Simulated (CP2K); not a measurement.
**C2H2Cl2Sn (SMILES C#[C][SnH]([Cl])[Cl]) at GFN1-xTB**

What is the vertical ionisation energy of C2H2Cl2Sn at GFN1-xTB? 

The results are computed with CP2K 2026.2.

7 further runs of the same task are left out: 5 that didn't finish, 2 set aside as unsound or not needed.

## Step 1: The structure to begin with

C2H2Cl2Sn: 7 atoms, total charge 0, spin state singlet. As SMILES, `C#[C][SnH]([Cl])[Cl]`. The shape is that of a PBE0-D4/def2-TZVP optimisation.

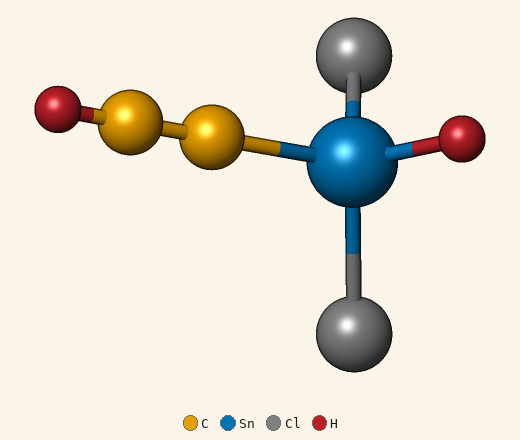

The structure, seen from a chosen angle (carbon amber, tin blue, chlorine grey, hydrogen red).

## Step 2: A single-point energy at GFN1-xTB

File mol.inp:

```
&GLOBAL
  PROJECT mol
  RUN_TYPE ENERGY
  PRINT_LEVEL MEDIUM
&END GLOBAL
&FORCE_EVAL
  METHOD QS
  &DFT
    &QS
      METHOD XTB
      EPS_DEFAULT 1.0E-10
      &XTB
        GFN_TYPE 1
        CHECK_ATOMIC_CHARGES F
      &END XTB
    &END QS
    &POISSON
      PERIODIC NONE
      POISSON_SOLVER ANALYTIC
    &END POISSON
    # self-consistent field
    &SCF
      SCF_GUESS ATOMIC
      EPS_SCF 1.0E-06
      MAX_SCF 80
      &DIAGONALIZATION
        ALGORITHM STANDARD
      &END DIAGONALIZATION
      &MIXING
        METHOD DIRECT_P_MIXING
        ALPHA 0.4
      &END MIXING
    &END SCF
    &PRINT
      &MOMENTS
        PERIODIC F
        REFERENCE COM
        MAX_MOMENT 1
      &END MOMENTS
      &MO ON
        ENERGIES T
        OCCUPATION_NUMBERS T
        NDIGITS 6
        &EACH
          QS_SCF 0
        &END EACH
        ADD_LAST NUMERIC
      &END MO
      &HIRSHFELD OFF
      &END HIRSHFELD
    &END PRINT
  &END DFT
  # structure
  &SUBSYS
    &CELL
      ABC 17 16.4 14.9
      PERIODIC NONE
    &END CELL
    &COORD
      SCALED T
      C    0.40026765   0.59281707   0.52886242
      C    0.45456765   0.54664024   0.51798993
      Sn   0.54743235   0.46756098   0.50122483
      Cl   0.50802647   0.36625610   0.40345973
      Cl   0.64780882   0.53785976   0.43114430
      H    0.35219118   0.63374390   0.53817785
      H    0.58200882   0.42460366   0.59654027
    &END COORD
  &END SUBSYS
&END FORCE_EVAL
```

The run is started by

```sh
$ OMP_NUM_THREADS=1 cp2k.psmp -i mol.inp > mol.out 2>&1
```

Standard output:

```text
CP2K| version string:                                       CP2K version 2026.2
[...]
 GLOBAL| Method name                                                        CP2K
[...]
 GLOBAL| Run type                                                         ENERGY
[...]
                             - Atoms:                                          7
[...]
                             - Spherical basis functions:                     39
[...]
 Number of electrons:                                                         28
[...]
     1 P_Mix/Diag. 0.40E+00    0.0     0.19417053       -16.2587031882 -1.63E+01
[...]
    11 DIIS/Diag.  0.31E-06    0.0     0.00000040       -16.2689749255 -2.10E-11
  *** SCF run converged in    11 steps ***
[...]
 TB_DIPOLE| Moment [Debye]         -0.90231361       0.43633738       2.22069800
 TB_DIPOLE| Derivative [a.u.]       0.00000000       0.00000000       0.00000000
[...]
 ENERGY| Total FORCE_EVAL ( QS ) energy [hartree]            -16.268974925460434
[...]
```

It took 0.26 s on 1 thread of Arm Neoverse V2, shared host.

## Step 3: The doublet cation, same level

File run.inp:

```
&GLOBAL
    PROJECT_NAME run
    RUN_TYPE ENERGY
    PRINT_LEVEL MEDIUM
&END GLOBAL

&FORCE_EVAL
    METHOD QS
    &DFT
        CHARGE 1
        MULTIPLICITY 2
        UNRESTRICTED_KOHN_SHAM T
        # Quickstep
        &QS
            METHOD XTB
            EPS_DEFAULT 1.0E-10
            &XTB
                GFN_TYPE 1
                CHECK_ATOMIC_CHARGES F
            &END XTB
        &END QS
        &POISSON
            PERIODIC NONE
            POISSON_SOLVER ANALYTIC
        &END POISSON
        # self-consistent field
        &SCF
            SCF_GUESS ATOMIC
            EPS_SCF 1.0E-06
            MAX_SCF 40
            &OT
                MINIMIZER CG
                PRECONDITIONER FULL_SINGLE_INVERSE
            &END OT
            &OUTER_SCF
                EPS_SCF 1.0E-06
                MAX_SCF 10
            &END OUTER_SCF
        &END SCF
        # extra output
        &PRINT
            &MOMENTS
                PERIODIC F
                REFERENCE COM
                MAX_MOMENT 1
            &END MOMENTS
            &MO_CUBES
                NLUMO 3
                NHOMO -1
                WRITE_CUBE F
            &END MO_CUBES
            &HIRSHFELD OFF
            &END HIRSHFELD
        &END PRINT
    &END DFT
    &SUBSYS
        # vacuum box
        &CELL
            ABC 17 16.4 14.9
            PERIODIC NONE
        &END CELL
        &COORD
            SCALED T
            C    0.40026765   0.59281707   0.52886242
            C    0.45456765   0.54664024   0.51798993
            Sn   0.54743235   0.46756098   0.50122483
            Cl   0.50802647   0.36625610   0.40345973
            Cl   0.64780882   0.53785976   0.43114430
            H    0.35219118   0.63374390   0.53817785
            H    0.58200882   0.42460366   0.59654027
        &END COORD
    &END SUBSYS
&END FORCE_EVAL
```

The run is started by

```sh
$ OMP_NUM_THREADS=1 cp2k.psmp -i run.inp -o run.out
```

Standard output:

```text
CP2K| version string:                                       CP2K version 2026.2
[...]
 GLOBAL| Method name                                                        CP2K
[...]
 GLOBAL| Run type                                                         ENERGY
[...]
                             - Atoms:                                          7
[...]
                             - Spherical basis functions:                     39
[...]
 Number of electrons:                                                         14
[...]
     1 OT CG       0.80E-01    0.0     0.02100635       -15.6739895003 -1.57E+01
[...]
     4 OT CG       0.32E+00    0.0     0.00000090       -15.7140752530 -3.59E-10
  *** SCF run converged in     4 steps ***
[...]
 TB_DIPOLE| Moment [Debye]         -0.95016269       0.65437871       1.02019302
 TB_DIPOLE| Derivative [a.u.]       0.00000000       0.00000000       0.00000000
[...]
 ENERGY| Total FORCE_EVAL ( QS ) energy [hartree]            -15.714075253023852
[...]
```

Run time: 0.94 s. Hardware: 1 thread of Arm Neoverse V2, shared host.

## Step 4: What came out

At GFN1-xTB:

| quantity | value |
| --- | --- |
| singlet C2H2Cl2Sn: total energy | -16.26897 Eh |
| singlet C2H2Cl2Sn: dipole moment (from atomic charges alone) | 2.44 D |
| singlet C2H2Cl2Sn: HOMO energy | -12.66 eV |
| singlet C2H2Cl2Sn: dispersion energy | -8.21 kJ/mol |
| doublet cation: total energy | -15.71408 Eh |
| doublet cation: HOMO energy (highest over α and β) | -17.61 eV |
| doublet cation: dispersion energy | -8.21 kJ/mol |
| vertical ionisation energy (to the doublet cation) | 15.100 eV |

In words: The vertical ionisation energy comes to 15.10 eV (1457 kJ/mol). xTB total energies overstate such differences by several eV unless an empirical shift is taken off; none is applied here. The dipole (singlet C2H2Cl2Sn) comes from point charges on the atoms alone, without atomic dipoles, so it is partial.
